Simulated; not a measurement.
# Run report: BSiNH6ClF, molecular dynamics (part 1 of 3)

The run: molecular dynamics of BSiNH6ClF. Method and program: RKS PBE-D4/def2-SVP.

It belongs to a series of runs on one base structure; here: dynamics from the highest image of the converged band. Figures and captions count atoms from 1; the log counts them from 0 in places.

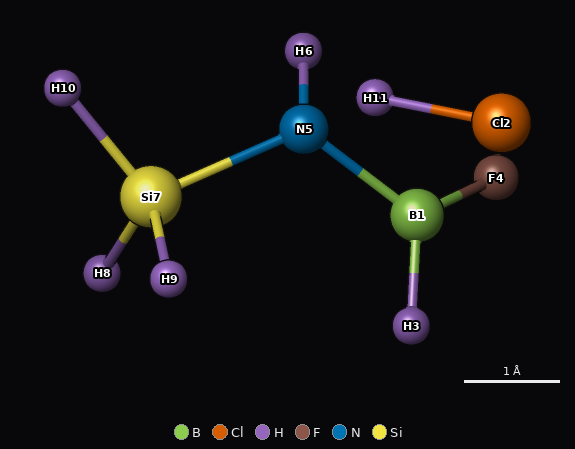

Figure 1. The structure as given in the input (ball-and-stick view, seen at a tilt; atoms are numbered from 1 in the order of the input). Bond lengths as drawn: B–F 1.34 Å, B–H 1.21 Å, B–N 1.52 Å, Cl–H 1.53 Å, H–N 1.03 Å, H–Si 1.50 Å and N–Si 1.80 Å.

**Summary**

| quantity | value |
| --- | --- |
| outcome | finished |
| mean temperature over the second half | 357 K |
| trajectory | 200 steps, 100 fs |
| ensemble | nve |
| temperature in the input | 100.0 K |
| time step | 0.5 fs |
| potential energy (last step) | −25359.0516 eV |
| mean-field energy (last step) | −25358.8505 eV |
| largest force (length of the vector) (last step) | 0.779 eV/Å |
| hardware | 4 threads of AMD EPYC (Zen 2), 12 GiB of memory available, shared host |
| wall time | 3.1 min (CPU time 12 min) |
| peak memory | 0.17 GiB |

So short a trajectory is not equilibrated.

**The input**
```yaml
crystal:
  periodic: [false, false, false]
  atoms:
    - { symbol: B, position_ang: [0.114484, -0.637579, -0.020767] }
    - { symbol: Cl, position_ang: [-0.676287, 1.11234, 1.46111] }
    - { symbol: H, position_ang: [1.233543, -0.232041, -0.250964] }
    - { symbol: F, position_ang: [-0.802055, -0.714234, -0.992885] }
    - { symbol: "N", position_ang: [-0.11038, -1.5498, 1.173847] }
    - { symbol: H, position_ang: [-0.964657, -2.116849, 1.072332] }
    - { symbol: Si, position_ang: [1.286275, -2.36173, 1.966497] }
    - { symbol: H, position_ang: [1.96189, -3.310308, 1.019088] }
    - { symbol: H, position_ang: [2.228421, -1.279184, 2.388817] }
    - { symbol: H, position_ang: [0.747685, -3.110832, 3.148522] }
    - { symbol: H, position_ang: [-0.48992, -0.379984, 1.733503] }
basis:
  gaussian: { orbitals: def2-SVP }
hamiltonian:
  xc: pbe
  dispersion: d4
md:
  timestep: 0.5
  n_steps: 200
  ensemble: nve
  temperature: 100.0
  initial_velocities: maxwell_boltzmann
  seed: 11730
```

Run as:
```bash
dft run input.yaml --threads 4 --pin off --max-ram 5120MiB --backend cpu --events-out ev --progress --plain --runs-dir out
```

**What the program printed**
```
Engine: dft, x86_64-unknown-linux-gnu
Functional definition: PBE
  parameter kappa = 0.804
  parameter beta = 0.06672455060314922
  exchange = pbe_x(kappa = kappa, mu = beta*pi^2/3)
  correlation = pbe_c(beta = beta)
1213 factors; their error is unknown
mean field evaluation 1: about -25352.4520 eV, gradient 5.6e1 eV
mean field evaluation 2: about -25336.4457 eV, gradient 9.9e1 eV
mean field evaluation 4: about -25358.5760 eV, gradient 5.8e0 eV
mean field evaluation 8: about -25358.6619 eV, gradient 1.6e-1 eV
mean field evaluation 16: about -25358.5884 eV, gradient 1.3e-4 eV
mean field -25358.58839691 eV, -931.9109349178 hartree, gradient 2.3e-5 eV, S^2 0.000000; 0 other end points of the search recorded, 0 dependent functions left out
the calculation of the forces begins
reference -25358.58843208 eV, -931.9109362105 hartree; 29, 29 occupied and 79, 79 virtual orbitals, 1213 factors
md step     0: t =     0.00 fs  T =   100.0 K  F+E_penalty+E_count = -25358.83170154 eV  E_kin = 0.116334 eV  conserved = -25358.71536754 eV  (28 SCF iters)
these checks for a lower state are left out or cut short: starts, cluster_reference, orbital_swaps, neighbouring_geometries, increment
1213 factors; their error is unknown
mean field -25358.58640859 eV, -931.9108618484 hartree, gradient 8.4e-6 eV, S^2 0.000000; 0 other end points of the search recorded, 0 dependent functions left out
the calculation of the forces begins
reference -25358.58644375 eV, -931.9108631406 hartree; 29, 29 occupied and 79, 79 virtual orbitals, 1213 factors
md step     1: t =     0.50 fs  T =    98.4 K  F+E_penalty+E_count = -25358.82978790 eV  E_kin = 0.114445 eV  conserved = -25358.71534263 eV  (32 SCF iters)
[... from here on the SCF iterations and repeated set-up lines of each step are left out, up to the last step ...]
md step     2: t =     1.00 fs  T =    93.9 K  F+E_penalty+E_count = -25358.82446046 eV  E_kin = 0.109185 eV  conserved = -25358.71527523 eV  (32 SCF iters)
md step     3: t =     1.50 fs  T =    87.3 K  F+E_penalty+E_count = -25358.81676968 eV  E_kin = 0.101583 eV  conserved = -25358.71518689 eV  (32 SCF iters)
md step     4: t =     2.00 fs  T =    79.9 K  F+E_penalty+E_count = -25358.80809094 eV  E_kin = 0.092985 eV  conserved = -25358.71510642 eV  (32 SCF iters)
md step     5: t =     2.50 fs  T =    72.7 K  F+E_penalty+E_count = -25358.79968138 eV  E_kin = 0.084623 eV  conserved = -25358.71505802 eV  (32 SCF iters)
md step     6: t =     3.00 fs  T =    66.4 K  F+E_penalty+E_count = -25358.79231138 eV  E_kin = 0.077263 eV  conserved = -25358.71504871 eV  (32 SCF iters)
md step     7: t =     3.50 fs  T =    61.1 K  F+E_penalty+E_count = -25358.78614253 eV  E_kin = 0.071074 eV  conserved = -25358.71506896 eV  (32 SCF iters)
md step     8: t =     4.00 fs  T =    56.5 K  F+E_penalty+E_count = -25358.78087636 eV  E_kin = 0.065778 eV  conserved = -25358.71509794 eV  (29 SCF iters)
md step     9: t =     4.50 fs  T =    52.4 K  F+E_penalty+E_count = -25358.77606710 eV  E_kin = 0.060950 eV  conserved = -25358.71511701 eV  (30 SCF iters)
md step    10: t =     5.00 fs  T =    48.4 K  F+E_penalty+E_count = -25358.77141235 eV  E_kin = 0.056295 eV  conserved = -25358.71511746 eV  (31 SCF iters)
md step    11: t =     5.50 fs  T =    44.5 K  F+E_penalty+E_count = -25358.76689294 eV  E_kin = 0.051791 eV  conserved = -25358.71510167 eV  (31 SCF iters)
md step    12: t =     6.00 fs  T =    41.0 K  F+E_penalty+E_count = -25358.76273705 eV  E_kin = 0.047656 eV  conserved = -25358.71508111 eV  (30 SCF iters)
md step    13: t =     6.50 fs  T =    38.0 K  F+E_penalty+E_count = -25358.75925994 eV  E_kin = 0.044193 eV  conserved = -25358.71506676 eV  (32 SCF iters)
md step    14: t =     7.00 fs  T =    35.8 K  F+E_penalty+E_count = -25358.75668313 eV  E_kin = 0.041616 eV  conserved = -25358.71506744 eV  (32 SCF iters)
md step    15: t =     7.50 fs  T =    34.3 K  F+E_penalty+E_count = -25358.75499907 eV  E_kin = 0.039914 eV  conserved = -25358.71508527 eV  (32 SCF iters)
md step    16: t =     8.00 fs  T =    33.4 K  F+E_penalty+E_count = -25358.75393397 eV  E_kin = 0.038819 eV  conserved = -25358.71511501 eV  (32 SCF iters)
md step    17: t =     8.50 fs  T =    32.6 K  F+E_penalty+E_count = -25358.75302239 eV  E_kin = 0.037875 eV  conserved = -25358.71514730 eV  (29 SCF iters)
md step    18: t =     9.00 fs  T =    31.5 K  F+E_penalty+E_count = -25358.75177086 eV  E_kin = 0.036603 eV  conserved = -25358.71516821 eV  (31 SCF iters)
md step    19: t =     9.50 fs  T =    29.8 K  F+E_penalty+E_count = -25358.74987687 eV  E_kin = 0.034713 eV  conserved = -25358.71516394 eV  (32 SCF iters)
md step    20: t =    10.00 fs  T =    27.8 K  F+E_penalty+E_count = -25358.74743152 eV  E_kin = 0.032303 eV  conserved = -25358.71512837 eV  (32 SCF iters)
md step    21: t =    10.50 fs  T =    25.7 K  F+E_penalty+E_count = -25358.74501179 eV  E_kin = 0.029945 eV  conserved = -25358.71506704 eV  (32 SCF iters)
md step    22: t =    11.00 fs  T =    24.6 K  F+E_penalty+E_count = -25358.74358837 eV  E_kin = 0.028589 eV  conserved = -25358.71499894 eV  (32 SCF iters)
md step    23: t =    11.50 fs  T =    25.2 K  F+E_penalty+E_count = -25358.74422856 eV  E_kin = 0.029278 eV  conserved = -25358.71495037 eV  (31 SCF iters)
md step    24: t =    12.00 fs  T =    28.1 K  F+E_penalty+E_count = -25358.74768267 eV  E_kin = 0.032738 eV  conserved = -25358.71494487 eV  (31 SCF iters)
md step    25: t =    12.50 fs  T =    33.6 K  F+E_penalty+E_count = -25358.75402673 eV  E_kin = 0.039037 eV  conserved = -25358.71498998 eV  (30 SCF iters)
md step    26: t =    13.00 fs  T =    40.8 K  F+E_penalty+E_count = -25358.76254840 eV  E_kin = 0.047476 eV  conserved = -25358.71507261 eV  (29 SCF iters)
md step    27: t =    13.50 fs  T =    48.8 K  F+E_penalty+E_count = -25358.77194794 eV  E_kin = 0.056783 eV  conserved = -25358.71516504 eV  (30 SCF iters)
md step    28: t =    14.00 fs  T =    56.3 K  F+E_penalty+E_count = -25358.78076432 eV  E_kin = 0.065527 eV  conserved = -25358.71523759 eV  (30 SCF iters)
md step    29: t =    14.50 fs  T =    62.4 K  F+E_penalty+E_count = -25358.78783291 eV  E_kin = 0.072561 eV  conserved = -25358.71527176 eV  (32 SCF iters)
md step    30: t =    15.00 fs  T =    66.5 K  F+E_penalty+E_count = -25358.79258584 eV  E_kin = 0.077322 eV  conserved = -25358.71526362 eV  (32 SCF iters)
md step    31: t =    15.50 fs  T =    68.7 K  F+E_penalty+E_count = -25358.79511770 eV  E_kin = 0.079894 eV  conserved = -25358.71522320 eV  (31 SCF iters)
md step    32: t =    16.00 fs  T =    69.5 K  F+E_penalty+E_count = -25358.79603799 eV  E_kin = 0.080870 eV  conserved = -25358.71516819 eV  (31 SCF iters)
md step    33: t =    16.50 fs  T =    69.7 K  F+E_penalty+E_count = -25358.79620149 eV  E_kin = 0.081086 eV  conserved = -25358.71511566 eV  (32 SCF iters)
md step    34: t =    17.00 fs  T =    69.9 K  F+E_penalty+E_count = -25358.79642545 eV  E_kin = 0.081345 eV  conserved = -25358.71508075 eV  (31 SCF iters)
md step    35: t =    17.50 fs  T =    70.7 K  F+E_penalty+E_count = -25358.79726091 eV  E_kin = 0.082191 eV  conserved = -25358.71506957 eV  (31 SCF iters)
md step    36: t =    18.00 fs  T =    72.0 K  F+E_penalty+E_count = -25358.79888428 eV  E_kin = 0.083803 eV  conserved = -25358.71508134 eV  (28 SCF iters)
md step    37: t =    18.50 fs  T =    73.9 K  F+E_penalty+E_count = -25358.80111619 eV  E_kin = 0.086009 eV  conserved = -25358.71510688 eV  (31 SCF iters)
md step    38: t =    19.00 fs  T =    76.0 K  F+E_penalty+E_count = -25358.80356581 eV  E_kin = 0.088433 eV  conserved = -25358.71513259 eV  (31 SCF iters)
md step    39: t =    19.50 fs  T =    78.0 K  F+E_penalty+E_count = -25358.80584796 eV  E_kin = 0.090703 eV  conserved = -25358.71514467 eV  (30 SCF iters)
md step    40: t =    20.00 fs  T =    79.6 K  F+E_penalty+E_count = -25358.80779303 eV  E_kin = 0.092657 eV  conserved = -25358.71513615 eV  (30 SCF iters)
md step    41: t =    20.50 fs  T =    81.2 K  F+E_penalty+E_count = -25358.80954711 eV  E_kin = 0.094435 eV  conserved = -25358.71511238 eV  (30 SCF iters)
md step    42: t =    21.00 fs  T =    82.9 K  F+E_penalty+E_count = -25358.81148807 eV  E_kin = 0.096399 eV  conserved = -25358.71508878 eV  (31 SCF iters)
md step    43: t =    21.50 fs  T =    85.0 K  F+E_penalty+E_count = -25358.81397849 eV  E_kin = 0.098894 eV  conserved = -25358.71508489 eV  (30 SCF iters)
md step    44: t =    22.00 fs  T =    87.6 K  F+E_penalty+E_count = -25358.81707176 eV  E_kin = 0.101961 eV  conserved = -25358.71511089 eV  (30 SCF iters)
md step    45: t =    22.50 fs  T =    90.4 K  F+E_penalty+E_count = -25358.82035755 eV  E_kin = 0.105196 eV  conserved = -25358.71516165 eV  (29 SCF iters)
md step    46: t =    23.00 fs  T =    92.7 K  F+E_penalty+E_count = -25358.82305666 eV  E_kin = 0.107842 eV  conserved = -25358.71521510 eV  (30 SCF iters)
md step    47: t =    23.50 fs  T =    93.8 K  F+E_penalty+E_count = -25358.82434832 eV  E_kin = 0.109102 eV  conserved = -25358.71524606 eV  (30 SCF iters)
md step    48: t =    24.00 fs  T =    93.3 K  F+E_penalty+E_count = -25358.82375780 eV  E_kin = 0.108520 eV  conserved = -25358.71523787 eV  (30 SCF iters)
md step    49: t =    24.50 fs  T =    91.3 K  F+E_penalty+E_count = -25358.82141862 eV  E_kin = 0.106230 eV  conserved = -25358.71518905 eV  (31 SCF iters)
md step    50: t =    25.00 fs  T =    88.5 K  F+E_penalty+E_count = -25358.81809921 eV  E_kin = 0.102987 eV  conserved = -25358.71511258 eV  (30 SCF iters)
md step    51: t =    25.50 fs  T =    85.9 K  F+E_penalty+E_count = -25358.81500159 eV  E_kin = 0.099971 eV  conserved = -25358.71503027 eV  (30 SCF iters)
md step    52: t =    26.00 fs  T =    84.6 K  F+E_penalty+E_count = -25358.81342173 eV  E_kin = 0.098457 eV  conserved = -25358.71496488 eV  (30 SCF iters)
md step    53: t =    26.50 fs  T =    85.5 K  F+E_penalty+E_count = -25358.81439068 eV  E_kin = 0.099457 eV  conserved = -25358.71493372 eV  (30 SCF iters)
md step    54: t =    27.00 fs  T =    88.9 K  F+E_penalty+E_count = -25358.81839935 eV  E_kin = 0.103455 eV  conserved = -25358.71494472 eV  (31 SCF iters)
md step    55: t =    27.50 fs  T =    94.8 K  F+E_penalty+E_count = -25358.82527495 eV  E_kin = 0.110281 eV  conserved = -25358.71499414 eV  (29 SCF iters)
md step    56: t =    28.00 fs  T =   102.4 K  F+E_penalty+E_count = -25358.83424119 eV  E_kin = 0.119174 eV  conserved = -25358.71506739 eV  (30 SCF iters)
md step    57: t =    28.50 fs  T =   110.9 K  F+E_penalty+E_count = -25358.84415025 eV  E_kin = 0.129008 eV  conserved = -25358.71514242 eV  (30 SCF iters)
md step    58: t =    29.00 fs  T =   119.2 K  F+E_penalty+E_count = -25358.85382971 eV  E_kin = 0.138633 eV  conserved = -25358.71519630 eV  (30 SCF iters)
md step    59: t =    29.50 fs  T =   126.6 K  F+E_penalty+E_count = -25358.86243959 eV  E_kin = 0.147227 eV  conserved = -25358.71521280 eV  (31 SCF iters)
md step    60: t =    30.00 fs  T =   132.8 K  F+E_penalty+E_count = -25358.86971412 eV  E_kin = 0.154522 eV  conserved = -25358.71519181 eV  (31 SCF iters)
md step    61: t =    30.50 fs  T =   138.2 K  F+E_penalty+E_count = -25358.87597194 eV  E_kin = 0.160824 eV  conserved = -25358.71514768 eV  (30 SCF iters)
md step    62: t =    31.00 fs  T =   143.4 K  F+E_penalty+E_count = -25358.88188690 eV  E_kin = 0.166781 eV  conserved = -25358.71510546 eV  (29 SCF iters)
md step    63: t =    31.50 fs  T =   148.7 K  F+E_penalty+E_count = -25358.88811398 eV  E_kin = 0.173028 eV  conserved = -25358.71508555 eV  (29 SCF iters)
md step    64: t =    32.00 fs  T =   154.6 K  F+E_penalty+E_count = -25358.89497284 eV  E_kin = 0.179879 eV  conserved = -25358.71509335 eV  (29 SCF iters)
md step    65: t =    32.50 fs  T =   160.9 K  F+E_penalty+E_count = -25358.90235411 eV  E_kin = 0.187235 eV  conserved = -25358.71511899 eV  (30 SCF iters, 3 dispersion substeps)
md step    66: t =    33.00 fs  T =   167.4 K  F+E_penalty+E_count = -25358.90987400 eV  E_kin = 0.194730 eV  conserved = -25358.71514352 eV  (29 SCF iters, 3 dispersion substeps)
md step    67: t =    33.50 fs  T =   173.6 K  F+E_penalty+E_count = -25358.91716231 eV  E_kin = 0.202011 eV  conserved = -25358.71515153 eV  (30 SCF iters, 3 dispersion substeps)
md step    68: t =    34.00 fs  T =   179.6 K  F+E_penalty+E_count = -25358.92410079 eV  E_kin = 0.208962 eV  conserved = -25358.71513876 eV  (30 SCF iters, 3 dispersion substeps)
md step    69: t =    34.50 fs  T =   185.5 K  F+E_penalty+E_count = -25358.93089210 eV  E_kin = 0.215779 eV  conserved = -25358.71511270 eV  (29 SCF iters, 3 dispersion substeps)
md step    70: t =    35.00 fs  T =   191.6 K  F+E_penalty+E_count = -25358.93794844 eV  E_kin = 0.222861 eV  conserved = -25358.71508722 eV  (29 SCF iters, 3 dispersion substeps)
md step    71: t =    35.50 fs  T =   198.2 K  F+E_penalty+E_count = -25358.94567639 eV  E_kin = 0.230600 eV  conserved = -25358.71507644 eV  (29 SCF iters, 3 dispersion substeps)
md step    72: t =    36.00 fs  T =   205.6 K  F+E_penalty+E_count = -25358.95425667 eV  E_kin = 0.239168 eV  conserved = -25358.71508885 eV  (30 SCF iters, 3 dispersion substeps)
md step    73: t =    36.50 fs  T =   213.5 K  F+E_penalty+E_count = -25358.96350314 eV  E_kin = 0.248377 eV  conserved = -25358.71512600 eV  (29 SCF iters, 3 dispersion substeps)
md step    74: t =    37.00 fs  T =   221.5 K  F+E_penalty+E_count = -25358.97284018 eV  E_kin = 0.257659 eV  conserved = -25358.71518083 eV  (30 SCF iters, 3 dispersion substeps)
md step    75: t =    37.50 fs  T =   228.8 K  F+E_penalty+E_count = -25358.98141189 eV  E_kin = 0.266173 eV  conserved = -25358.71523922 eV  (28 SCF iters, 3 dispersion substeps)
md step    76: t =    38.00 fs  T =   234.7 K  F+E_penalty+E_count = -25358.98830336 eV  E_kin = 0.273019 eV  conserved = -25358.71528450 eV  (29 SCF iters, 3 dispersion substeps)
md step    77: t =    38.50 fs  T =   238.6 K  F+E_penalty+E_count = -25358.99281899 eV  E_kin = 0.277520 eV  conserved = -25358.71529929 eV  (29 SCF iters, 3 dispersion substeps)
md step    78: t =    39.00 fs  T =   240.2 K  F+E_penalty+E_count = -25358.99474753 eV  E_kin = 0.279473 eV  conserved = -25358.71527411 eV  (30 SCF iters, 3 dispersion substeps)
md step    79: t =    39.50 fs  T =   240.1 K  F+E_penalty+E_count = -25358.99450354 eV  E_kin = 0.279291 eV  conserved = -25358.71521290 eV  (30 SCF iters, 3 dispersion substeps)
md step    80: t =    40.00 fs  T =   238.9 K  F+E_penalty+E_count = -25358.99305884 eV  E_kin = 0.277924 eV  conserved = -25358.71513438 eV  (29 SCF iters, 3 dispersion substeps)
md step    81: t =    40.50 fs  T =   237.7 K  F+E_penalty+E_count = -25358.99164775 eV  E_kin = 0.276582 eV  conserved = -25358.71506592 eV  (29 SCF iters, 3 dispersion substeps)
md step    82: t =    41.00 fs  T =   237.5 K  F+E_penalty+E_count = -25358.99134447 eV  E_kin = 0.276314 eV  conserved = -25358.71503091 eV  (30 SCF iters, 3 dispersion substeps)
md step    83: t =    41.50 fs  T =   238.7 K  F+E_penalty+E_count = -25358.99270343 eV  E_kin = 0.277666 eV  conserved = -25358.71503723 eV  (29 SCF iters, 3 dispersion substeps)
md step    84: t =    42.00 fs  T =   241.2 K  F+E_penalty+E_count = -25358.99563881 eV  E_kin = 0.280565 eV  conserved = -25358.71507364 eV  (30 SCF iters, 3 dispersion substeps)
md step    85: t =    42.50 fs  T =   244.5 K  F+E_penalty+E_count = -25358.99959165 eV  E_kin = 0.284474 eV  conserved = -25358.71511808 eV  (29 SCF iters, 3 dispersion substeps)
md step    86: t =    43.00 fs  T =   248.2 K  F+E_penalty+E_count = -25359.00386987 eV  E_kin = 0.288720 eV  conserved = -25358.71514942 eV  (30 SCF iters, 3 dispersion substeps)
md step    87: t =    43.50 fs  T =   251.7 K  F+E_penalty+E_count = -25359.00797540 eV  E_kin = 0.292818 eV  conserved = -25358.71515726 eV  (30 SCF iters, 3 dispersion substeps)
md step    88: t =    44.00 fs  T =   255.0 K  F+E_penalty+E_count = -25359.01177242 eV  E_kin = 0.296629 eV  conserved = -25358.71514349 eV  (30 SCF iters, 3 dispersion substeps)
md step    89: t =    44.50 fs  T =   258.2 K  F+E_penalty+E_count = -25359.01546282 eV  E_kin = 0.300345 eV  conserved = -25358.71511806 eV  (30 SCF iters, 3 dispersion substeps)
md step    90: t =    45.00 fs  T =   261.6 K  F+E_penalty+E_count = -25359.01942751 eV  E_kin = 0.304332 eV  conserved = -25358.71509517 eV  (30 SCF iters, 3 dispersion substeps)
md step    91: t =    45.50 fs  T =   265.6 K  F+E_penalty+E_count = -25359.02401728 eV  E_kin = 0.308932 eV  conserved = -25358.71508493 eV  (30 SCF iters, 3 dispersion substeps)
md step    92: t =    46.00 fs  T =   270.2 K  F+E_penalty+E_count = -25359.02938533 eV  E_kin = 0.314293 eV  conserved = -25358.71509248 eV  (28 SCF iters, 3 dispersion substeps)
md step    93: t =    46.50 fs  T =   275.3 K  F+E_penalty+E_count = -25359.03540504 eV  E_kin = 0.320289 eV  conserved = -25358.71511596 eV  (29 SCF iters, 3 dispersion substeps)
md step    94: t =    47.00 fs  T =   280.7 K  F+E_penalty+E_count = -25359.04170087 eV  E_kin = 0.326554 eV  conserved = -25358.71514724 eV  (27 SCF iters, 3 dispersion substeps)
md step    95: t =    47.50 fs  T =   285.9 K  F+E_penalty+E_count = -25359.04778702 eV  E_kin = 0.332615 eV  conserved = -25358.71517229 eV  (30 SCF iters, 3 dispersion substeps)
md step    96: t =    48.00 fs  T =   290.6 K  F+E_penalty+E_count = -25359.05328525 eV  E_kin = 0.338109 eV  conserved = -25358.71517610 eV  (30 SCF iters, 3 dispersion substeps)
md step    97: t =    48.50 fs  T =   294.8 K  F+E_penalty+E_count = -25359.05815094 eV  E_kin = 0.343001 eV  conserved = -25358.71515039 eV  (30 SCF iters, 3 dispersion substeps)
md step    98: t =    49.00 fs  T =   298.9 K  F+E_penalty+E_count = -25359.06280283 eV  E_kin = 0.347705 eV  conserved = -25358.71509823 eV  (30 SCF iters, 3 dispersion substeps)
md step    99: t =    49.50 fs  T =   303.5 K  F+E_penalty+E_count = -25359.06806590 eV  E_kin = 0.353029 eV  conserved = -25358.71503709 eV  (29 SCF iters, 3 dispersion substeps)
md step   100: t =    50.00 fs  T =   309.4 K  F+E_penalty+E_count = -25359.07489458 eV  E_kin = 0.359901 eV  conserved = -25358.71499334 eV  (30 SCF iters, 3 dispersion substeps)
md step   101: t =    50.50 fs  T =   317.2 K  F+E_penalty+E_count = -25359.08396601 eV  E_kin = 0.368977 eV  conserved = -25358.71498927 eV  (30 SCF iters, 3 dispersion substeps)
md step   102: t =    51.00 fs  T =   326.9 K  F+E_penalty+E_count = -25359.09533562 eV  E_kin = 0.380304 eV  conserved = -25358.71503140 eV  (30 SCF iters, 3 dispersion substeps)
md step   103: t =    51.50 fs  T =   338.0 K  F+E_penalty+E_count = -25359.10833974 eV  E_kin = 0.393234 eV  conserved = -25358.71510610 eV  (30 SCF iters, 3 dispersion substeps)
```
